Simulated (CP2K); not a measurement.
## NEXAFS of nitrate monohydrate from linear-response TDDFT

Wanted: line positions and strengths at the N K and O K edges of nitrate monohydrate.

Calculated with CP2K 2026.2; linear-response TDDFT with core-valence separation, all-electron GAPW.

**1. The starting structure**

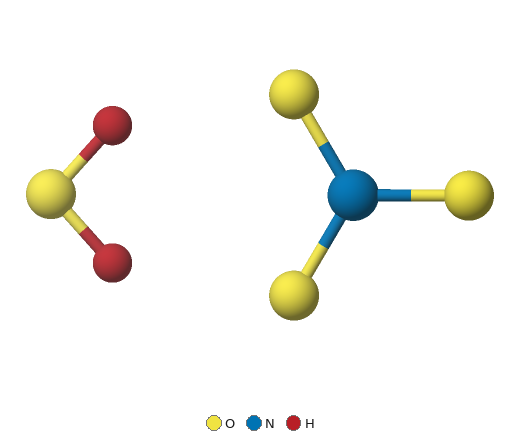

The cell as given, tilted (oxygen yellow, nitrogen blue, hydrogen red).

Bond lengths: O1–N2 1.243 Å, N2–O3 1.243 Å, N2–O4 1.239 Å, O5–H6 0.984 Å, O5–H7 0.984 Å. Angles: O1–N2–O3 118.8°, O1–N2–O4 120.6°, O3–N2–O4 120.6°, H6–O5–H7 96.0°.

**2. Relaxing the start structure**

The start structure is a rough guess, built from the bonding pattern.

The input, run.inp:

```
&GLOBAL
  PROJECT mol
  RUN_TYPE GEO_OPT
  PRINT_LEVEL LOW
  PREFERRED_DIAG_LIBRARY SCALAPACK
&END GLOBAL
&MOTION
  &GEO_OPT
    OPTIMIZER BFGS
    MAX_ITER 160
    MAX_FORCE 1.0E-3
    RMS_FORCE 6.0E-4
    MAX_DR 2.0E-2
    RMS_DR 1.0E-2
  &END GEO_OPT
&END MOTION
&FORCE_EVAL
  &DFT
    BASIS_SET_FILE_NAME BASIS_MOLOPT_UZH
    POTENTIAL_FILE_NAME POTENTIAL_UZH
    CHARGE -1
    &MGRID
      CUTOFF 320
      REL_CUTOFF 40
    &END MGRID
    &POISSON
      PERIODIC NONE
      PSOLVER WAVELET
    &END POISSON
    &SCF
      EPS_SCF 1.0E-6
      MAX_SCF 60
    &END SCF
    &XC
      &XC_FUNCTIONAL PBE
      &END XC_FUNCTIONAL
    &END XC
  &END DFT
  &SUBSYS
    &CELL
      ABC 10 10 10
      PERIODIC NONE
    &END CELL
    &TOPOLOGY
      &CENTER_COORDINATES
      &END CENTER_COORDINATES
    &END TOPOLOGY
    &COORD
      O    -0.315800   -1.165400    0.107000
      N     0.813900   -0.767700    0.441000
      O     1.086600    0.438400    0.310600
      O     1.652600   -1.558800    0.895300
      O    -1.376100    1.298000   -0.745500
      H    -1.409400    0.330100   -0.573700
      H    -0.451700    1.425400   -0.434600
    &END COORD
    &KIND O
      BASIS_SET TZV2P-MOLOPT-PBE-GTH-q6
      POTENTIAL GTH-PBE-q6
    &END KIND
    &KIND N
      BASIS_SET TZV2P-MOLOPT-PBE-GTH-q5
      POTENTIAL GTH-PBE-q5
    &END KIND
    &KIND H
      BASIS_SET TZV2P-MOLOPT-PBE-GTH-q1
      POTENTIAL GTH-PBE-q1
    &END KIND
  &END SUBSYS
&END FORCE_EVAL
```

Run with:

```console
> OMP_NUM_THREADS=2 cp2k.psmp -i run.inp -o run.out
```

Numbers of over 12 decimals in the logs are rounded to 6 here.

What it wrote:

```text
 [... set-up and first SCF ...]
    15 DIIS/Diag.  0.89E-06    0.6     0.00000067       -75.2128029239 -1.31E-11
  *** SCF run converged in    15 steps ***
  Electronic density on regular grids:        -32.0000000269       -0.0000000269
  Core density on regular grids:               30.9999999991       -0.0000000009
  Total charge density on r-space grids:       -1.0000000278
  Total charge density g-space grids:          -1.0000000278
  Overlap energy of the core charge distribution:               4.11324e-08
[...]
Total charge density on r-space grids:       -0.9999995792
  Total charge density g-space grids:          -0.9999995792
  Overlap energy of the core charge distribution:               3.09658e-08
  Self energy of the core charge distribution:               -193.826788
  Core Hamiltonian energy:                                     55.658094
  Hartree energy:                                              80.346494
  Exchange-correlation energy:                                -17.396118
  Total energy:                                               -75.218318
 ENERGY| Total FORCE_EVAL ( QS ) energy [hartree]            -75.218318
```

It took 2.1 min on 2 threads of Arm Neoverse V1, shared host; peak memory 0.63 GiB.

The optimisation converged. Bond lengths (Å): O1–N2 1.285, N2–O3 1.280, N2–O4 1.262, O–H 0.984.

**3. N K edge, PBEh(45%), aug-cc-pVDZ**

These atoms are excited: N2 (bonded to 3 O).

The input, run.inp:

```
&GLOBAL
  PROJECT mol
  RUN_TYPE ENERGY
  PRINT_LEVEL LOW
  PREFERRED_DIAG_LIBRARY SCALAPACK
&END GLOBAL
&FORCE_EVAL
  &DFT
    BASIS_SET_FILE_NAME EMSL_BASIS_SETS
    POTENTIAL_FILE_NAME POTENTIAL
    AUTO_BASIS RI_XAS MEDIUM
    CHARGE -1
    &MGRID
      CUTOFF 300
      REL_CUTOFF 50
      NGRIDS 5
    &END MGRID
    &QS
      METHOD GAPW
    &END QS
    &POISSON
      PERIODIC NONE
      PSOLVER WAVELET
    &END POISSON
    &SCF
      SCF_GUESS ATOMIC
      EPS_SCF 1.0E-07
      MAX_SCF 60
    &END SCF
    &XC
      &XC_FUNCTIONAL
        &HYB_GGA_XC_PBEH
          _BETA 0.45
        &END HYB_GGA_XC_PBEH
      &END XC_FUNCTIONAL
      &HF
        FRACTION 0.45
        &MEMORY
          MAX_MEMORY 4800
        &END MEMORY
      &END HF
    &END XC
    &XAS_TDP
      &DONOR_STATES
        DEFINE_EXCITED BY_INDEX
        ATOM_LIST 2
        STATE_TYPES 1s
        N_SEARCH 5
        LOCALIZE
      &END DONOR_STATES
      TAMM_DANCOFF T
      N_EXCITED 24
      GRID N 150 200
      &KERNEL
        RI_REGION 3
        &XC_FUNCTIONAL
          &HYB_GGA_XC_PBEH
            _BETA 0.45
          &END HYB_GGA_XC_PBEH
        &END XC_FUNCTIONAL
        &EXACT_EXCHANGE
          FRACTION 0.45
        &END EXACT_EXCHANGE
      &END KERNEL
    &END XAS_TDP
    &LOCALIZE
    &END LOCALIZE
  &END DFT
  &SUBSYS
    &CELL
      ABC 12 12 12
      PERIODIC NONE
    &END CELL
    &TOPOLOGY
      &CENTER_COORDINATES
      &END CENTER_COORDINATES
    &END TOPOLOGY
    &COORD
      O    -0.334759   -1.191492    0.079815
      N     0.821075   -0.767264    0.447622
      O     1.113339    0.475484    0.349278
      O     1.673763   -1.574191    0.911248
      O    -1.385550    1.305285   -0.759627
      H    -1.425743    0.336608   -0.593069
      H    -0.462125    1.415568   -0.435267
    &END COORD
    &KIND O
      BASIS_SET aug-cc-pVDZ
      POTENTIAL ALL
    &END KIND
    &KIND N
      BASIS_SET aug-cc-pVDZ
      POTENTIAL ALL
    &END KIND
    &KIND H
      BASIS_SET aug-cc-pVDZ
      POTENTIAL ALL
    &END KIND
  &END SUBSYS
&END FORCE_EVAL
```

What it wrote:

```text
[banner, memory and clock lines left out]
 [... set-up lines ...]
 [... banner ...]
 TOTAL NUMBERS AND MAXIMUM NUMBERS
  Total number of            - Atomic kinds:                                   3
                             - Atoms:                                          7
                             - Shell sets:                                    50
                             - Shells:                                        55
                             - Primitive Cartesian functions:                 99
                             - Cartesian basis functions:                    143
                             - Spherical basis functions:                    133
  Maximum angular momentum of the orbital basis functions:                     2
 SCF PARAMETERS         Density guess:                                    ATOMIC
                        max_scf:                                              60
                        max_scf_history:                                       0
                        max_diis:                                              4
                        eps_scf:                                        1.00E-07
                        eps_scf_history:                                0.00E+00
                        eps_diis:                                       1.00E-01
                        eps_eigval:                                     1.00E-05
                        level_shift [a.u.]:                             0.000000
                        Mixing method:                           DIRECT_P_MIXING
                        No outer SCF
 Extrapolation method: initial_guess
 Number of electrons:                                                         42
 Number of occupied orbitals:                                                 21
 Number of molecular orbitals:                                                21
 Number of orbital functions:                                                133
 Number of independent orbital functions:                                    133
 SCF WAVEFUNCTION OPTIMIZATION
  Step     Update method      Time    Convergence         Total energy    Change
     1 P_Mix/Diag. 0.40E+00    6.4     0.40348890      -362.0763274153 -3.62E+02
     2 P_Mix/Diag. 0.40E+00    1.9     0.25359815      -359.7089190457  2.37E+00
     3 P_Mix/Diag. 0.40E+00    1.9     0.15989996      -358.3694778139  1.34E+00
     4 P_Mix/Diag. 0.40E+00    1.8     0.10050935      -357.5984617891  7.71E-01
     5 P_Mix/Diag. 0.40E+00    1.8     0.06297263      -357.1480536429  4.50E-01
     6 DIIS/Diag.  0.31E-02    1.8     0.04209200      -356.8823398615  2.66E-01
     7 DIIS/Diag.  0.84E-03    1.8     0.00036740      -356.4905240749  3.92E-01
     8 DIIS/Diag.  0.53E-03    1.8     0.00029430      -356.4905265322 -2.46E-06
     9 DIIS/Diag.  0.62E-03    1.8     0.00031078      -356.4905271707 -6.38E-07
    10 DIIS/Diag.  0.19E-03    1.8     0.00006415      -356.4905275864 -4.16E-07
    11 DIIS/Diag.  0.42E-04    1.9     0.00003030      -356.4905276054 -1.90E-08
    12 DIIS/Diag.  0.27E-04    1.8     0.00000679      -356.4905276069 -1.47E-09
    13 DIIS/Diag.  0.67E-05    1.8     0.00000207      -356.4905276076 -6.97E-10
    14 DIIS/Diag.  0.43E-05    1.8     0.00000193      -356.4905276076 -2.23E-11
    15 DIIS/Diag.  0.24E-05    1.8     0.00000111      -356.4905276076 -7.73E-12
    16 DIIS/Diag.  0.87E-06    1.9     0.00000038      -356.4905276076 -3.01E-12
    17 DIIS/Diag.  0.37E-06    1.9     0.00000014      -356.4905276076 -7.96E-13
    18 DIIS/Diag.  0.16E-06    1.8     0.00000004      -356.4905276076 -2.27E-13
  *** SCF run converged in    18 steps ***
  Electronic density on regular grids:        -32.7542948974        9.2457051026
  Core density on regular grids:               41.0000000000        0.0000000000
  Hard and soft densities (Lebedev):         -136.2762236278     -127.0305179883
  Total Rho_soft + Rho1_hard - Rho1_soft      -42.0000005370
  Total charge density (r-space):              -1.0000005370
  Total Rho_soft + Rho0_soft (g-space):        -1.0000006220
  Overlap energy of the core charge distribution:               6.15714e-08
  Self energy of the core charge distribution:               -342.261006
  Core Hamiltonian energy:                                    -32.526899
  Hartree energy:                                             102.159837
  Exchange-correlation energy:                                -10.537967
  Hartree-Fock Exchange energy:                               -18.099904
  GAPW| Exc from hard and soft atomic rho1:                   -13.065918
  GAPW| local Eh = 1 center integrals:                        -42.158672
  Total energy:                                              -356.490528
  !===========================================================================!
  !                              XAS TDP                                      !
  !    Starting TDDFPT driven X-rays absorption spectroscopy calculations     !
  !===========================================================================!
  # Create and initialize the XAS_TDP environment
 LOCALIZE| The spread relative to a set of orbitals is computed
 LOCALIZE| Orbitals to be localized: Those with index between          1 and        5
 LOCALIZE| Spread defined by the Berry phase operator
 LOCALIZE| Optimal unitary transformation generated by Jacobi algorithm
  XAS_TDP| Reference calculation: Restricted Closed-Shell Kohn-Sham
  XAS_TDP| Tamm-Dancoff Approximation (TDA): On
  XAS_TDP| Transition Dipole Representation: VELOCITY
  XAS_TDP| EPS_PGF_XAS: 1.0E-05 (= EPS_PGF_ORB)
  XAS_TDP| EPS_FILTER: 1.0E-10
  XAS_TDP| Radial Grid(s) Info: Kind,  na,  nr
                                   N, 150, 200
  XAS_TDP| RI Region's Radius:  3.00 Ang
  XAS_TDP| XC Kernel Functional(s) used for the kernel:
 [... set-up lines ...]
  XAS_TDP| Exact Exchange Kernel: Yes
  EXACT_EXCHANGE| Scale: 0.450
  EXACT_EXCHANGE| Potential : Coulomb
  EXACT_EXCHANGE| EPS_SCREENING: 1.0E-08
  XAS_TDP| Overlap matrix occupation:  1.00
  # Localizing core orbitals for better identification
    Spread Functional     sum_in -w_i ln(|z_in|^2)    sum_in w_i(1-|z_in|^2)
                          sum_in w_i(1-|z_in|^2)/n
    Initial Spread (Berry) :                 0.3367727785        0.3364715368
                                             0.0672943074
    Localization by iterative Jacobi rotation
    Localization  for spin   1 converged in      2 iterations
    Spread Functional     sum_in -w_i ln(|z_in|^2)    sum_in w_i(1-|z_in|^2)
                          sum_in w_i(1-|z_in|^2)/n
    Total Spread (Berry) :                   0.2846771094        0.2844667631
                                             0.0568933526
  # Diagonalize localized MOs wrt the KS matrix in the subspace of each excited
    atom for better donor state identification.
  # Assign the relevant subset of the    5  lowest energy MOs to excited atoms
                    Associated    Associated        Distance to   MO spread (Ang^2)
  Spin  MO index    atom index     atom kind    MO center (Ang)   -w_i ln(|z_ij|^2)
     1         5             2             N          3.082E-06           1.982E-02
  # Integrating the xc kernel on the atomic grids ...
      Excited atom, natoms in RI_REGION:
                 2                    6
  # Computing the RI 3-center Coulomb integrals ...
  # Computing the RI 3-center Exchange integrals for batch    1(/   1) of 1 atoms of kind: N
  # Start of calculations for donor state of type 1s for atom   2 of kind N
    The following localized MO(s) have been associated with the donor state(s)
    based on the overlap with the components of a minimal STO basis:
                                             Spin   MO index     overlap(sum)
                                                1          5          0.99768
    The next best overlap for spin 1 is 0.00000 for MO with index    1
    Mulliken population analysis retricted to the associated MO(s) yields:
                                                  Spin  MO index     charge
                                                     1         5      0.998
    Calculations done:
    First singlet XAS excitation energy (eV):                399.608865
  !===========================================================================!
  !     End of TDDFPT driven X-rays absorption spectroscopy calculations      !
  !===========================================================================!
 ENERGY| Total FORCE_EVAL ( QS ) energy [hartree]           -356.490528
```

The job ended after 43 s (2 threads; peak memory 1.3 GiB).

133 basis functions. The leading line of an atom is its first one with 35 % of the strongest within 2.5 eV of its lowest line over the strength cut. The first lines with a strength over 0.0015, states within 0.01 eV together:

| atom | energy (eV) | states | strength, one atom |
| --- | --- | --- | --- |
| N2 (bonded to 3 O) | 399.61 | 1 | 0.0743 |
|  | 405.92 | 1 | 0.0023 |
|  | 407.35 | 1 | 0.0146 |
|  | 408.23 | 1 | 0.0070 |
|  | 408.36 | 1 | 0.0509 |
|  | 408.85 | 1 | 0.0226 |
|  | 409.69 | 1 | 0.0030 |

On this uncorrected scale the thresholds (GW2X ionisation energy less its shift, from the run below) lie at N2 402.9 eV; lines above them are discretised continuum.

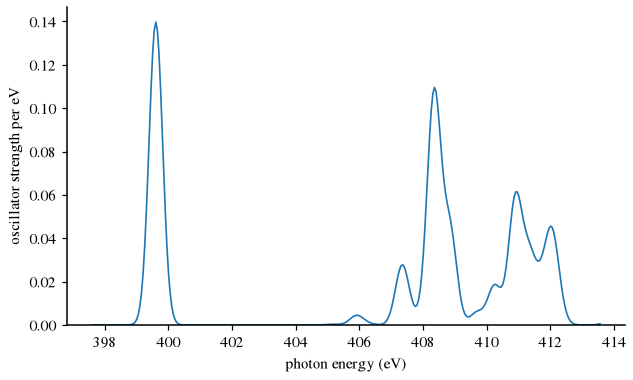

The N K spectrum of all atoms, Gaussian full width 0.5 eV.

**4. GW2X correction, N K edge**

Changed: GW2X switched on. The orbitals of the earlier run with this functional and basis are copied in, so most of the SCF is skipped.

Changes to run.inp since step 3:

```diff
@@ -25,3 +25,3 @@
     &SCF
-      SCF_GUESS ATOMIC
+      SCF_GUESS RESTART
       EPS_SCF 1.0E-07
@@ -64,2 +64,4 @@
       &END KERNEL
+      &GW2X
+      &END GW2X
     &END XAS_TDP
```

What it wrote:

```text
 [... SCF ...]
 Total energy:                                              -356.490528
 [...]
  # Start of calculations for donor state of type 1s for atom   2 of kind N
    The following localized MO(s) have been associated with the donor state(s)
    based on the overlap with the components of a minimal STO basis:
                                             Spin   MO index     overlap(sum)
                                                1          5          0.99768
    The next best overlap for spin 1 is 0.00000 for MO with index    1
    Mulliken population analysis retricted to the associated MO(s) yields:
                                                  Spin  MO index     charge
                                                     1         5      0.998
    - GW2X correction for donor MO with spin  1 and MO index    5:
                             iteration                convergence (eV)
                                     1                       14.813733
                                     2                        2.623631
                                     3                        0.034786
                                     4                        0.000005
      Final GW2X shift for this donor MO (eV):   5.282715
    Calculations done:
    First singlet XAS excitation energy (eV):                404.891583
    Ionization potentials for XPS (GW2X):                    408.201871
  !===========================================================================!
  !     End of TDDFPT driven X-rays absorption spectroscopy calculations      !
  !===========================================================================!
 ENERGY| Total FORCE_EVAL ( QS ) energy [hartree]           -355.008747
```

The job ended after 13 s (2 threads; peak memory 1.2 GiB; 21 s of CPU time).

The closing ENERGY line (-355.009 Ha) differs from the SCF total energy (-356.491 Ha); it is printed after the GW2X step and isn't used here.

Against PBEh(45%) in aug-cc-pVDZ, the leading line moves by +5.28 eV, to 404.89 eV.

| atom | GW2X shift (eV) | core ionisation energy (eV) | leading line (eV) | term value (eV) |
| --- | --- | --- | --- | --- |
| N2 | 5.28 | 408.20 | 404.89 | 3.31 |

**5. O K edge, PBEh(45%), aug-cc-pVDZ**

These atoms are excited: O1 (bonded to N, takes 1 H bond), O3 (bonded to N, takes 1 H bond), O4 (bonded to N) and O5 (bonded to 2 H, gives 2 H bonds).

Changes to run.inp since step 4:

```diff
@@ -45,4 +45,4 @@
         DEFINE_EXCITED BY_INDEX
-        ATOM_LIST 2
-        STATE_TYPES 1s
+        ATOM_LIST 1 3 4 5
+        STATE_TYPES 1s 1s 1s 1s
         N_SEARCH 5
@@ -52,3 +52,3 @@
       N_EXCITED 24
-      GRID N 150 200
+      GRID O 150 200
       &KERNEL
@@ -64,4 +64,2 @@
       &END KERNEL
-      &GW2X
-      &END GW2X
     &END XAS_TDP
```

What it wrote:

```text
 [... SCF ...]
 Total energy:                                              -356.490528
 [...]
  # Start of calculations for donor state of type 1s for atom   3 of kind O
    The following localized MO(s) have been associated with the donor state(s)
    based on the overlap with the components of a minimal STO basis:
                                             Spin   MO index     overlap(sum)
                                                1          1          0.99509
[...]
Mulliken population analysis retricted to the associated MO(s) yields:
                                                  Spin  MO index     charge
                                                     1         4      0.998
    Calculations done:
    First singlet XAS excitation energy (eV):                529.552732
  !===========================================================================!
  !     End of TDDFPT driven X-rays absorption spectroscopy calculations      !
  !===========================================================================!
 ENERGY| Total FORCE_EVAL ( QS ) energy [hartree]           -356.490528
```

It took 22 s on 2 threads; peak memory 1.3 GiB; 37 s of CPU time.

133 basis functions. The leading line of an atom is its first one with 35 % of the strongest within 2.5 eV of its lowest line over the strength cut. The first lines with a strength over 0.0015, states within 0.01 eV together:

| atom | energy (eV) | states | strength, one atom |
| --- | --- | --- | --- |
| O1 (bonded to N, takes 1 H bond) | 527.77 | 1 | 0.0258 |
|  | 531.41 | 1 | 0.0036 |
|  | 531.72 | 1 | 0.0191 |
|  | 532.56 | 1 | 0.0292 |
|  | 533.05 | 1 | 0.0062 |
|  | 533.69 | 1 | 0.0093 |
|  | 534.46 | 1 | 0.0057 |
| O3 (bonded to N, takes 1 H bond) | 527.76 | 1 | 0.0260 |
|  | 531.43 | 1 | 0.0025 |
|  | 531.77 | 1 | 0.0170 |
|  | 532.63 | 1 | 0.0306 |
|  | 533.06 | 1 | 0.0060 |
|  | 533.71 | 1 | 0.0104 |
|  | 534.48 | 1 | 0.0056 |
| O4 (bonded to N) | 527.50 | 1 | 0.0289 |
|  | 530.88 | 1 | 0.0020 |
|  | 532.79 | 1 | 0.0438 |
|  | 532.97 | 1 | 0.0056 |
|  | 533.14 | 1 | 0.0062 |
|  | 533.41 | 1 | 0.0064 |
|  | 534.60 | 1 | 0.0020 |
| O5 (bonded to 2 H, gives 2 H bonds) | 530.35 | 1 | 0.0083 |
|  | 530.54 | 1 | 0.0016 |
|  | 531.81 | 1 | 0.0105 |
|  | 532.16 | 1 | 0.0133 |
|  | 532.56 | 1 | 0.0069 |
|  | 532.71 | 1 | 0.0273 |
|  | 533.25 | 1 | 0.0064 |

On this uncorrected scale the thresholds (GW2X ionisation energy less its shift, from the run below) lie at O1 528.5, O3 528.5, O4 528.5 and O5 527.9 eV; lines above them are discretised continuum.

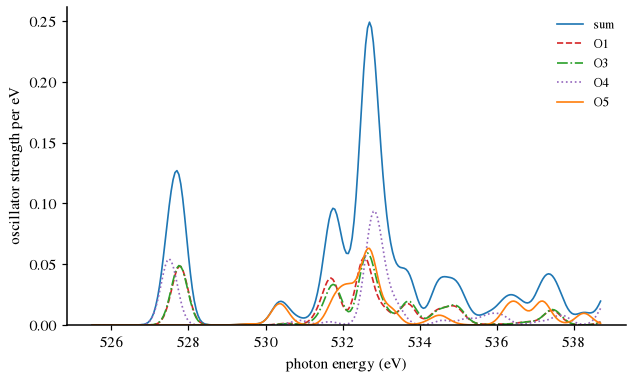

The O K spectrum of all atoms, Gaussian full width 0.5 eV.

(Part 1 of 2 ends here.)

[Banner, clock and machine lines of the logs are left out without a mark of their own.]

[Logs are printed without paths, hosts, clocks, repeated set-up lines and the standing remarks that a program may print on its own settings, such as how far it seeks lower states.]

[Hosts, paths, dates, database ids (printed as entryN), source tags and the programs' standing remarks are cut or masked in the printed files.]
